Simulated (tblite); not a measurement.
C2H7NSSi: geometry relaxation

The run: geometry relaxation of C2H7NSSi. Method and program: GFN2-xTB geometry optimisation, gas phase (tblite 0.8.0).

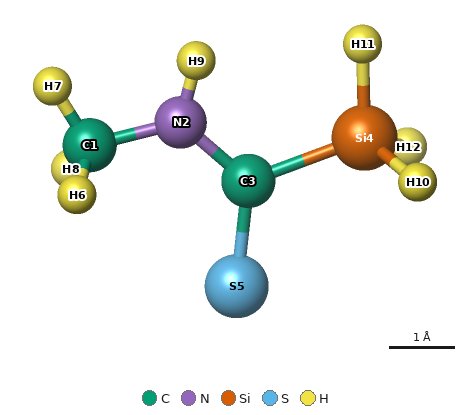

The structure as given in the input (ball-and-stick view, seen at a tilt; atoms are numbered from 1 in the order of the input). Bond lengths as drawn: C–H 1.08 to 1.10 Å, C–N 1.40 to 1.44 Å, C–S 1.67 Å, C–Si 1.91 Å, H–N 1.01 Å and H–Si 1.48 to 1.50 Å.

### Input
```
{"job": {"xc": "GFN2-xTB", "basis": "xTB", "kind": "relax"}, "charge": 0, "multiplicity": 1}
C     -2.047800    -0.356900     0.119200
N     -0.756700     0.229300    -0.148600
C      0.467200    -0.451000    -0.034500
Si     2.070800     0.509000    -0.432300
S      0.654200    -2.052600     0.407300
H     -2.106900    -0.704500     1.152100
H     -2.813600     0.419300    -0.045400
H     -2.221700    -1.184100    -0.560300
H     -0.734500     1.198700    -0.414200
H      2.972200     0.576100     0.760000
H      1.716600     1.900700    -0.794800
H      2.801400    -0.084700    -1.578600
```

The first line tells a small driver script what to run in tblite; the rest is the geometry in Å.

Launched with:
```bash
OMP_NUM_THREADS=1 python <driver script> task.json out
```

### The program's output
```
step      E/eV     max force
  0    -427.85520    2.618
  1    -427.95639    0.880
  2    -427.98493    0.548
  3    -428.01330    0.357
  4    -428.01988    0.294
  5    -428.02831    0.264
  6    -428.03456    0.352
  7    -428.04209    0.256
  8    -428.04571    0.190
  9    -428.04869    0.190
 10    -428.05182    0.182
 11    -428.05522    0.190
 12    -428.05766    0.153
 13    -428.05900    0.083
 14    -428.05987    0.085
 15    -428.06072    0.104
 16    -428.06139    0.074
 17    -428.06178    0.051
 18    -428.06204    0.044
 19    -428.06228    0.049
 20    -428.06252    0.046
 21    -428.06273    0.035
 22    -428.06290    0.030
 23    -428.06303    0.037
 24    -428.06319    0.044
 25    -428.06340    0.048
 26    -428.06368    0.059
 27    -428.06392    0.049
 28    -428.06404    0.024
 29    -428.06409    0.020
 30    -428.06412    0.018
 31    -428.06418    0.029
 32    -428.06426    0.032
 33    -428.06432    0.022
 34    -428.06436    0.014
 35    -428.06439    0.016
 36    -428.06441    0.013
 37    -428.06442    0.010
 38    -428.06443    0.008
 39    -428.06444    0.008
 40    -428.06445    0.011
 41    -428.06445    0.007
 42    -428.06445    0.002
 43    -427.98055    1.375
 44    -428.03991    0.664
 45    -428.06026    0.473
 46    -428.06358    0.214
 47    -428.06491    0.076
 48    -428.06522    0.053
 49    -428.06553    0.041
 50    -428.06563    0.029
 51    -428.06573    0.029
 52    -428.06581    0.035
 53    -428.06592    0.029
 54    -428.06599    0.026
 55    -428.06604    0.018
 56    -428.06608    0.015
 57    -428.06611    0.019
 58    -428.06615    0.022
 59    -428.06618    0.014
 60    -428.06619    0.008
 61    -428.06620    0.008
 62    -428.06621    0.012
 63    -428.06623    0.012
 64    -428.06624    0.007
 65    -428.06624    0.007
 66    -428.06625    0.008
 67    -428.06626    0.011
 68    -428.06628    0.014
 69    -428.06631    0.016
 70    -428.06634    0.017
 71    -428.06639    0.020
 72    -428.06645    0.025
 73    -428.06651    0.028
 74    -428.06658    0.029
 75    -428.06666    0.024
 76    -428.06676    0.037
 77    -428.06687    0.041
 78    -428.06699    0.029
 79    -428.06712    0.032
 80    -428.06727    0.039
 81    -428.06749    0.054
 82    -428.06772    0.055
 83    -428.06788    0.061
 84    -428.06719    0.155
 85    -428.06814    0.036
 86    -428.06824    0.032
 87    -428.06870    0.056
 88    -428.06885    0.038
 89    -428.06907    0.035
 90    -428.06940    0.046
 91    -428.06976    0.086
 92    -428.07025    0.071
 93    -428.07067    0.051
 94    -428.07102    0.053
 95    -428.07125    0.058
 96    -428.07153    0.049
 97    -428.07253    0.130
 98    -428.07300    0.072
 99    -428.07332    0.030
100    -428.07347    0.048
101    -428.07359    0.046
102    -428.07394    0.023
103    -428.07399    0.024
104    -428.07412    0.027
105    -428.07419    0.026
106    -428.07429    0.020
107    -428.07434    0.018
108    -428.07437    0.020
109    -428.07441    0.018
110    -428.07444    0.014
111    -428.07447    0.015
112    -428.07448    0.010
113    -428.07449    0.016
114    -428.07451    0.016
115    -428.07455    0.014
116    -428.07459    0.009
117    -428.07462    0.011
118    -428.07465    0.010
119    -428.07466    0.010
120    -428.07467    0.015
121    -428.07468    0.007
122    -428.07469    0.008
123    -428.07470    0.007
124    -428.07471    0.006
125    -428.07472    0.006
126    -428.07473    0.008
127    -428.07474    0.008
128    -428.07475    0.007
129    -428.07476    0.007
130    -428.07477    0.008
131    -428.07479    0.009
132    -428.07481    0.010
133    -428.07483    0.012
134    -428.07485    0.014
135    -428.07489    0.013
136    -428.07495    0.016
137    -428.07501    0.016
138    -428.07506    0.017
139    -428.07509    0.027
140    -428.07513    0.017
141    -428.07516    0.016
142    -428.07526    0.014
143    -428.07536    0.018
144    -428.07546    0.023
145    -428.07551    0.024
146    -428.07557    0.020
147    -428.07567    0.026
148    -428.07582    0.023
149    -428.07594    0.025
150    -428.07596    0.011
151    -428.07599    0.011
152    -428.07600    0.007
153    -428.07600    0.003
154    -428.07600    0.002
```

### Trajectory as extended XYZ (Å, eV, eV/Å), 12 frames, from step=0 to step=154
```
12
Properties=species:S:1:pos:R:3:forces:R:3 step=0 energy=-427.85520
C    -2.0478   -0.3569    0.1192   -0.0950   0.6000  -0.0450
N    -0.7567    0.2293   -0.1486    2.0940  -1.5310   0.3520
C     0.4672   -0.4510   -0.0345   -1.4800   0.6910  -0.1360
Si    2.0708    0.5090   -0.4323    0.5400   0.1810   0.0960
S     0.6542   -2.0526    0.4073   -0.5460   1.1140  -0.2730
H    -2.1069   -0.7045    1.1521    0.0130  -0.1090  -0.0360
H    -2.8136    0.4193   -0.0454    0.2530  -0.3790   0.0850
H    -2.2217   -1.1841   -0.5603   -0.0800  -0.2560  -0.0190
H    -0.7345    1.1987   -0.4142    0.1750  -0.0120  -0.0020
H     2.9722    0.5761    0.7600   -0.4650  -0.1470  -0.4220
H     1.7166    1.9007   -0.7948   -0.0880  -0.1860   0.0510
H     2.8014   -0.0847   -1.5786   -0.3210   0.0350   0.3480
12
Properties=species:S:1:pos:R:3:forces:R:3 step=14 energy=-428.05987
C    -1.9879   -0.3564    0.1148    0.0260  -0.0220   0.0010
N    -0.7061    0.2471   -0.1503   -0.0270   0.0630  -0.0040
C     0.4594   -0.3966   -0.0502   -0.0820  -0.0120   0.0000
Si    2.0665    0.5375   -0.4341    0.0620  -0.0460   0.0350
S     0.5255   -1.9832    0.3945    0.0030   0.0450  -0.0100
H    -2.0212   -0.7314    1.1393   -0.0060   0.0060   0.0500
H    -2.7697    0.3826   -0.0391   -0.0160  -0.0510   0.0180
H    -2.1418   -1.2093   -0.5479   -0.0230  -0.0350  -0.0470
H    -0.7004    1.2166   -0.4243    0.0330   0.0400  -0.0130
H     2.8870    0.5213    0.7710    0.0000   0.0170  -0.0040
H     1.6731    1.9077   -0.7940    0.0180  -0.0070   0.0010
H     2.7166   -0.1366   -1.5498    0.0110   0.0030  -0.0250
12
Properties=species:S:1:pos:R:3:forces:R:3 step=28 energy=-428.06404
C    -1.9883   -0.3648    0.1170    0.0020   0.0020  -0.0010
N    -0.7224    0.2706   -0.1550    0.0040  -0.0020   0.0030
C     0.4447   -0.3708   -0.0571    0.0100   0.0070  -0.0060
Si    2.0766    0.5284   -0.4317   -0.0200   0.0100  -0.0080
S     0.5064   -1.9576    0.3883    0.0200  -0.0010   0.0000
H    -2.0030   -0.7407    1.1434   -0.0050   0.0050  -0.0110
H    -2.7934    0.3500   -0.0277   -0.0050  -0.0180   0.0030
H    -2.1246   -1.2213   -0.5485   -0.0070   0.0110   0.0080
H    -0.7258    1.2405   -0.4300    0.0090   0.0040  -0.0010
H     2.8935    0.5091    0.7749   -0.0050  -0.0080   0.0120
H     1.7136    1.9062   -0.7958    0.0100  -0.0020  -0.0010
H     2.7237   -0.1502   -1.5480   -0.0110  -0.0080   0.0020
12
Properties=species:S:1:pos:R:3:forces:R:3 step=42 energy=-428.06445
C    -1.9891   -0.3663    0.1175    0.0000   0.0000   0.0000
N    -0.7252    0.2731   -0.1556    0.0000   0.0000   0.0010
C     0.4440   -0.3638   -0.0593   -0.0010  -0.0020  -0.0010
Si    2.0766    0.5310   -0.4325    0.0020   0.0000   0.0010
S     0.5179   -1.9504    0.3854   -0.0020   0.0000   0.0010
H    -2.0021   -0.7423    1.1434    0.0010   0.0000   0.0010
H    -2.7983    0.3438   -0.0256   -0.0010   0.0000  -0.0010
H    -2.1241   -1.2228   -0.5475    0.0000   0.0000  -0.0010
H    -0.7307    1.2432   -0.4304    0.0000  -0.0010   0.0000
H     2.8861    0.5007    0.7794    0.0000   0.0010   0.0000
H     1.7300    1.9117   -0.7987    0.0010   0.0020  -0.0010
H     2.7161   -0.1587   -1.5461   -0.0010   0.0000  -0.0010
12
Properties=species:S:1:pos:R:3:forces:R:3 step=56 energy=-428.06608
C    -1.9918   -0.3607    0.1258   -0.0020  -0.0030   0.0020
N    -0.7249    0.2699   -0.1509    0.0060  -0.0010  -0.0060
C     0.4456   -0.3652   -0.0560    0.0080  -0.0060  -0.0020
Si    2.0770    0.5312   -0.4318    0.0030   0.0050   0.0020
S     0.5332   -1.9553    0.3731    0.0010  -0.0110  -0.0030
H    -2.1368   -0.4812    1.2030   -0.0140  -0.0010  -0.0020
H    -2.8003    0.2365   -0.2880    0.0110   0.0100   0.0010
H    -1.9967   -1.3546   -0.3249    0.0020  -0.0030   0.0100
H    -0.7233    1.2560   -0.3620   -0.0090   0.0060  -0.0030
H     2.8863    0.5023    0.7811   -0.0040   0.0000  -0.0120
H     1.7286    1.9122   -0.7962    0.0030   0.0010   0.0010
H     2.7144   -0.1580   -1.5473   -0.0040   0.0040   0.0110
12
Properties=species:S:1:pos:R:3:forces:R:3 step=70 energy=-428.06634
C    -1.9925   -0.3594    0.1289    0.0010  -0.0020  -0.0060
N    -0.7225    0.2655   -0.1470   -0.0050   0.0080   0.0010
C     0.4480   -0.3708   -0.0582   -0.0110  -0.0070  -0.0100
Si    2.0759    0.5334   -0.4326   -0.0030  -0.0050   0.0040
S     0.5347   -1.9637    0.3598    0.0100  -0.0050   0.0020
H    -2.1481   -0.4682    1.2060   -0.0020   0.0090  -0.0070
H    -2.7947    0.2366   -0.2986    0.0000   0.0040   0.0060
H    -1.9980   -1.3578   -0.3112    0.0080  -0.0110   0.0050
H    -0.7205    1.2508   -0.3617   -0.0030   0.0120   0.0040
H     2.8847    0.5055    0.7791    0.0100  -0.0020   0.0140
H     1.7277    1.9151   -0.7928   -0.0070   0.0020  -0.0040
H     2.7165   -0.1539   -1.5459    0.0040  -0.0020  -0.0090
12
Properties=species:S:1:pos:R:3:forces:R:3 step=84 energy=-428.06719
C    -1.9913   -0.3410    0.1509   -0.0740  -0.0370  -0.0030
N    -0.7062    0.2445   -0.1341   -0.0110  -0.0070   0.0530
C     0.4543   -0.4172   -0.1097   -0.0020   0.0080  -0.0070
Si    2.0698    0.5283   -0.4344    0.0280   0.0220  -0.0160
S     0.5470   -2.0364    0.1931   -0.0180   0.0510  -0.0060
H    -2.2410   -0.2531    1.2168    0.0250  -0.0070  -0.1530
H    -2.7543    0.1597   -0.4467    0.0090  -0.0490   0.0720
H    -1.9557   -1.4011   -0.1111    0.0130   0.0780   0.0470
H    -0.6842    1.2450   -0.2731    0.0200  -0.0420   0.0120
H     2.8576    0.5012    0.7955   -0.0230  -0.0020  -0.0450
H     1.6590    1.9040   -0.7644    0.0510  -0.0240   0.0100
H     2.7560   -0.1009   -1.5571   -0.0190   0.0100   0.0380
12
Properties=species:S:1:pos:R:3:forces:R:3 step=98 energy=-428.07300
C    -2.0002   -0.3454    0.1649    0.0220   0.0220  -0.0060
N    -0.7153    0.2544   -0.0944    0.0240  -0.0040   0.0120
C     0.4453   -0.4046   -0.1459    0.0270  -0.0050   0.0090
Si    2.0751    0.5312   -0.4456   -0.0420  -0.0240   0.0060
S     0.5481   -2.0372    0.0644    0.0170  -0.0140  -0.0130
H    -2.3376   -0.1227    1.1788    0.0000   0.0100   0.0470
H    -2.7356    0.0307   -0.5436   -0.0420   0.0240  -0.0530
H    -1.9066   -1.4244    0.0546    0.0420  -0.0090  -0.0010
H    -0.6902    1.2600   -0.1828   -0.0320  -0.0010  -0.0100
H     2.8414    0.4698    0.7934    0.0090  -0.0030   0.0170
H     1.7165    1.9210   -0.7596   -0.0080   0.0150  -0.0030
H     2.7702   -0.0997   -1.5585   -0.0170  -0.0100  -0.0040
12
Properties=species:S:1:pos:R:3:forces:R:3 step=112 energy=-428.07448
C    -1.9982   -0.3421    0.1724   -0.0030  -0.0030   0.0010
N    -0.7110    0.2579   -0.0707   -0.0020   0.0000   0.0000
C     0.4446   -0.4055   -0.1581   -0.0020  -0.0020   0.0040
Si    2.0726    0.5316   -0.4434    0.0000  -0.0010  -0.0020
S     0.5489   -2.0447   -0.0054   -0.0030   0.0000   0.0020
H    -2.3772   -0.0593    1.1574    0.0020   0.0040  -0.0090
H    -2.7124   -0.0266   -0.5897    0.0050  -0.0040   0.0050
H    -1.8776   -1.4241    0.1346   -0.0030   0.0040   0.0000
H    -0.6884    1.2636   -0.1584   -0.0050  -0.0020   0.0020
H     2.8347    0.4581    0.7987    0.0040   0.0020  -0.0060
H     1.7174    1.9251   -0.7503    0.0020  -0.0050   0.0060
H     2.7577   -0.1011   -1.5613    0.0040   0.0060  -0.0020
12
Properties=species:S:1:pos:R:3:forces:R:3 step=126 energy=-428.07473
C    -1.9983   -0.3409    0.1762   -0.0020  -0.0010   0.0020
N    -0.7083    0.2566   -0.0588   -0.0040  -0.0030  -0.0040
C     0.4445   -0.4095   -0.1651   -0.0060   0.0030  -0.0010
Si    2.0726    0.5304   -0.4439    0.0020  -0.0010   0.0010
S     0.5429   -2.0515   -0.0420    0.0020   0.0010   0.0040
H    -2.4051   -0.0107    1.1342    0.0000  -0.0010   0.0010
H    -2.6947   -0.0700   -0.6191    0.0050   0.0040  -0.0040
H    -1.8716   -1.4225    0.1932    0.0050   0.0010   0.0020
H    -0.6844    1.2631   -0.1382    0.0010  -0.0030  -0.0010
H     2.8399    0.4485    0.7946   -0.0020  -0.0040  -0.0040
H     1.7139    1.9258   -0.7357    0.0000   0.0040   0.0030
H     2.7599   -0.0863   -1.5695   -0.0030   0.0000  -0.0010
12
Properties=species:S:1:pos:R:3:forces:R:3 step=140 energy=-428.07513
C    -1.9986   -0.3414    0.1751    0.0010   0.0020  -0.0020
N    -0.7074    0.2570   -0.0491    0.0000   0.0020  -0.0170
C     0.4451   -0.4078   -0.1611    0.0040  -0.0010   0.0050
Si    2.0724    0.5317   -0.4460   -0.0040  -0.0040   0.0040
S     0.5475   -2.0491   -0.0328    0.0000  -0.0010  -0.0050
H    -2.4427    0.0470    1.0932   -0.0090  -0.0050   0.0020
H    -2.6669   -0.1322   -0.6626   -0.0050   0.0000   0.0050
H    -1.8611   -1.4179    0.2658    0.0040   0.0000   0.0030
H    -0.6857    1.2622   -0.1409   -0.0010   0.0090  -0.0040
H     2.8599    0.3924    0.7738    0.0140   0.0070  -0.0050
H     1.7195    1.9403   -0.6805    0.0040  -0.0140   0.0050
H     2.7293   -0.0491   -1.6092   -0.0080   0.0050   0.0070
12
Properties=species:S:1:pos:R:3:forces:R:3 step=154 energy=-428.07600
C    -2.0012   -0.3431    0.1602    0.0010   0.0000  -0.0010
N    -0.7122    0.2570   -0.0723    0.0010   0.0000   0.0000
C     0.4480   -0.4019   -0.1274    0.0000  -0.0010   0.0010
Si    2.0742    0.5311   -0.4361    0.0010   0.0000   0.0020
S     0.5599   -2.0362    0.0668    0.0000   0.0010   0.0000
H    -2.4590    0.0724    1.0598    0.0000   0.0010   0.0020
H    -2.6633   -0.1691   -0.6902   -0.0010   0.0000  -0.0020
H    -1.8554   -1.4145    0.2907    0.0000  -0.0010  -0.0010
H    -0.6965    1.2580   -0.2043    0.0000  -0.0010   0.0020
H     2.9319    0.3132    0.7219    0.0000   0.0010  -0.0010
H     1.7308    1.9540   -0.5754    0.0000   0.0000   0.0000
H     2.6541    0.0121   -1.6681   -0.0010  -0.0010  -0.0010
```

### Summary

```csv
quantity,value
outcome,converged
total energy,−428.0760 eV
hardware,"1 CPU thread, shared host"
wall time,0.85 s
peak memory,0.18 GiB
```

Hardware used: one thread of Arm Neoverse N1. The machine was shared with other jobs.
